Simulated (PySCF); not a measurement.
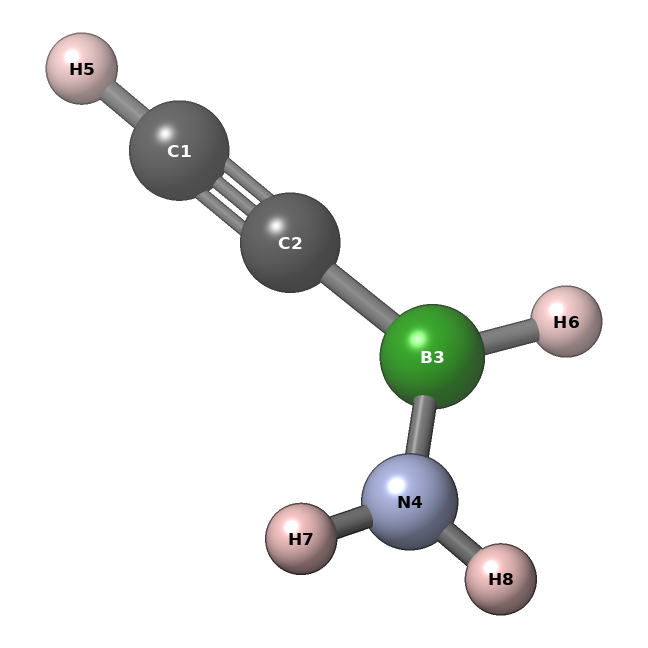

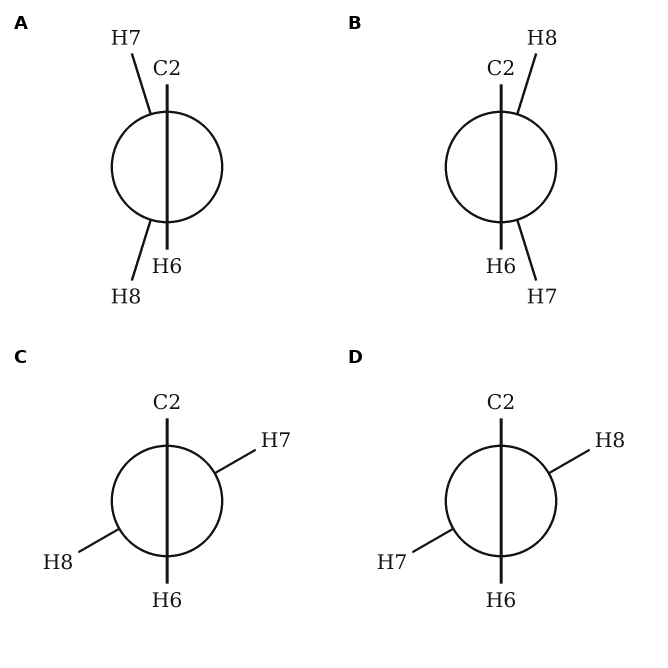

Distant atoms are faded towards the background colour. Bonds that would overlap in a projection are set slightly apart. The computed structure is the end point of a PBE0-D3(BJ)/def2-SVP optimisation. No frequency run is at hand to confirm it as a minimum.

Q: Which Newman projection shows the view along B3–N4, with B3 in front?

A: A. The torsion angle C2–B3–N4–H7 is 0°, synperiplanar (eclipsed).

Time and hardware: the PBE0-D3(BJ)/def2-SVP geometry optimisation behind this (8 atoms in its input) took 9.6 s (wall time) on one thread of Arm Neoverse V1, with a peak memory of 0.32 GiB. The host was shared with other jobs.
